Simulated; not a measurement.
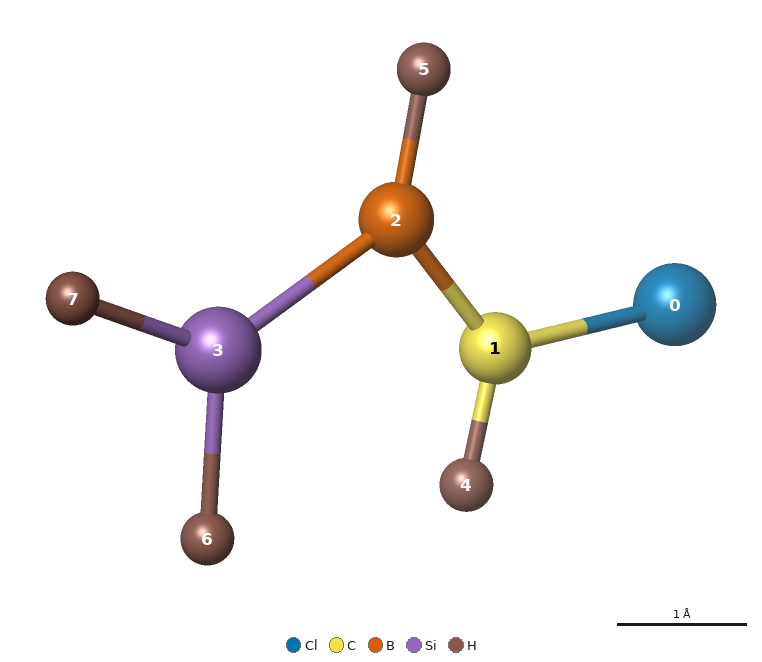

The structure as it stands in the input. Atoms are numbered from 0, in the order of the input.

Input file:

```yaml
crystal:
  periodic: [false, false, false]
  atoms:
    - {symbol: Cl, position_ang: [-1.147895, 2.513950, -0.857524]}
    - {symbol: C, position_ang: [-0.437811, 0.979008, -0.592862]}
    - {symbol: B, position_ang: [-0.178525, 0.396719, 0.728622]}
    - {symbol: Si, position_ang: [0.594048, -1.275025, 0.317800]}
    - {symbol: H, position_ang: [-0.212339, 0.509680, -1.546643]}
    - {symbol: H, position_ang: [-0.409719, 0.877199, 1.791961]}
    - {symbol: H, position_ang: [0.797031, -1.688392, -1.095624]}
    - {symbol: H, position_ang: [1.087312, -2.370440, 1.198371]}
basis:
  gaussian: {orbitals: def2-SVP}
hamiltonian: {xc: {name: r2SCAN}}
md: {timestep: 0.5 fs, n_steps: 20, ensemble: nvt_nose_hoover, temperature: 1000, initial_velocities: maxwell_boltzmann, seed: 637}
```

Command:

```sh
dft run in.yaml --threads 2 --pin off --events-out ev --progress --plain --max-ram 4352MiB
```

What the program printed (its end):

```
mean field -22165.45227087 eV, -814.5653466714 hartree, gradient 9.9e-6 eV, S^2 0.000000; 1 other end points of the search recorded, 0 dependent functions left out
the calculation of the forces begins
reference -22165.45227978 eV, -814.5653469986 hartree; 23, 23 occupied and 61, 61 virtual orbitals, 935 factors
md step    20: t =    10.00 fs  T =   134.8 K  F+E_penalty+E_count = -22165.45227087 eV  E_kin = 0.104522 eV  conserved = -22165.34838034 eV  (30 SCF iters)
Total energy: -22165.45227978 eV, -814.5653469986 hartree
Atom 0 at    -1.153686     2.547198    -0.850714 Å, force     0.559881    -1.763920    -0.424805 eV/Å
Atom 1 at    -0.423402     0.819129    -0.651933 Å, force    -0.396528     2.571411     3.011666 eV/Å
Atom 2 at    -0.170613     0.415175     0.803274 Å, force    -0.623076    -0.052715    -0.972947 eV/Å
Atom 3 at     0.587684    -1.244015     0.293333 Å, force     0.365659    -1.113993     0.669876 eV/Å
Atom 4 at    -0.030640     0.414532    -1.579194 Å, force    -0.189851     0.012317    -0.515740 eV/Å
Atom 5 at    -0.471243     0.761865     2.004927 Å, force     0.362197    -0.104013    -1.792113 eV/Å
Atom 6 at     0.846528    -1.913802    -1.041581 Å, force    -0.134419     0.530635     0.161302 eV/Å
Atom 7 at     1.042096    -2.260671     1.309385 Å, force     0.056136    -0.079723    -0.137238 eV/Å
Dipole moment:     0.268130    -0.490797    -0.137045 e Å
```

The calculation finished and met its thresholds.

The calculation behind this (8 atoms in its input) needed 32 s of wall time on 2 threads of AMD EPYC 9B14. The host was shared with other jobs. The program was a development build.
